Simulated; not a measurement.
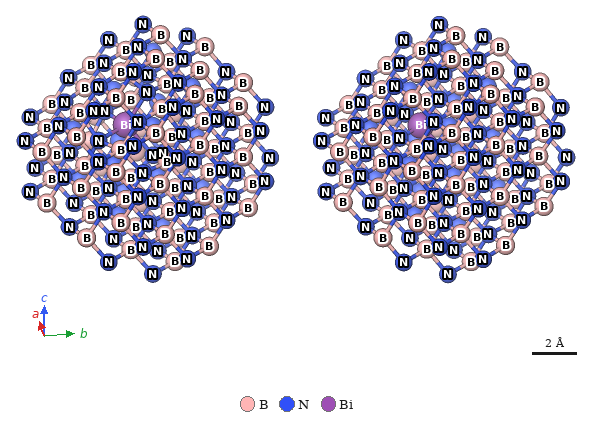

Two geometries of a defect cell of composition B107N108Bi (cell charge +2), drawn at one scale. One is the start of a relaxation, the other its converged end. A ball-and-stick model of the atoms within 5.8 Å of the atom that moves most (axes of the cell of the calculation (origin shifted)), seen from a free direction.

Method: DFT, PBEsol, PAW, plane waves. (plane-wave cutoff 420 eV; k-point mesh 1 × 1 × 1; mesh shifted by (0.25, 0.25, 0.25); no spin polarisation; atoms relaxed in a fixed cell; force threshold 0.03 eV/Å; at most 80 steps)

Which one is relaxed?

The left one is the relaxed one. Over 4 geometry steps the energy falls by 28.426 eV per cell of the calculation. The largest force component goes from 24 to 0.023 eV/Å. An N atom moves most: 0.40 Å along [−1 1 −1]. Largest moves by element: N 0.40 Å, B 0.16 Å, Bi 0.06 Å. The cell stays as it was. Near-neighbour distances that change, for instance: Bi–N 1.530 → 1.936 Å, Bi–N 1.553 → 1.936 Å, Bi–N 1.589 → 1.937 Å, B–N 1.464 → 1.574 Å. Among the angles between lasting bonds that change: N–B–N 112.0° → 98.2°, N–B–N 111.4° → 98.1°, B–N–Bi 111.6° → 99.3°. Cost: 9.9 s on 1 × NVIDIA GB200 with 8 threads of Arm Neoverse-V2, peak memory 2.2 GiB.

Limits of the set-up: the cell is charged, on a uniform background, and energies carry no finite-size correction.
